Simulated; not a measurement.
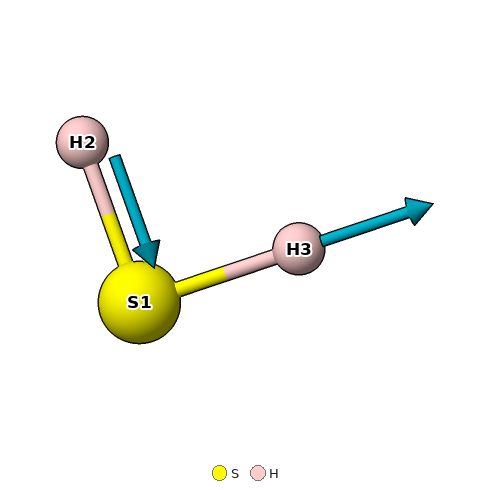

The arrows show one normal mode. Harmonic vibrations computed with RKS PBE0-D4/def2-TZVP at a stationary point of the same level.

What kind of motion is it?

Mostly out-of-phase stretching of 2 S–H bonds.

At what wavenumber does it lie?

2740 cm⁻¹; it is mode 3 of 3 counted from the lowest.

Time and hardware: a run of the PBE0-D4/def2-TZVP vibrational analysis behind this (3 atoms in its input) took 2.3 s of wall time on 4 threads of Arm Neoverse N1. The host was shared, and the program was a development build.
